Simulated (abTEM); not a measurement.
# Atom columns of YSn₃ along [001]: a STEM simulation

YSn₃ in the cubic space group Pm3̄m, a = 4.712 Å. Multislice simulation (abTEM) with 100 keV electrons focused to a probe of 25 mrad half-angle, through 28 Å of crystal along [001], with the atoms at rest. The potential is that of free atoms plus the change by bonding from a density by PBE in GPAW (a 450 eV cutoff and 5 × 5 × 5 k-points). The annular bright-field detector collects from 12 to 25 mrad. Symbols in the lower left quarter mark the atom columns.

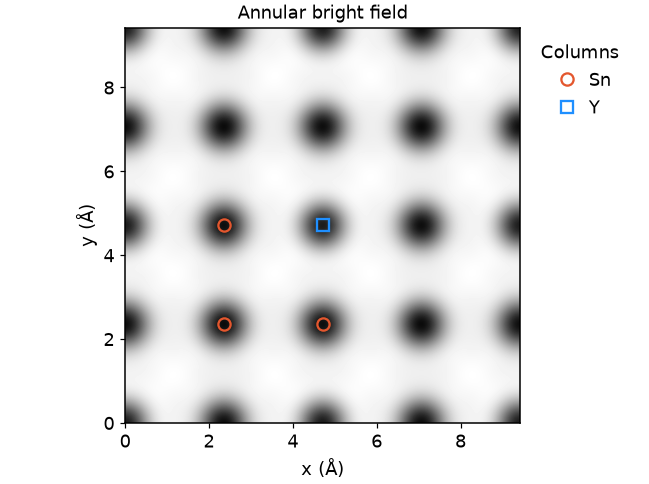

In the annular bright field atoms are dark: the Sn column lies about 57 % under the open gap and Y about 53 %.

The structure is taken as given: this run doesn't tell whether it is the form that the compound takes at room conditions.

The run (abTEM, STEM image, YSn3) took 13 s on 1 thread of Arm Neoverse N1, shared host.
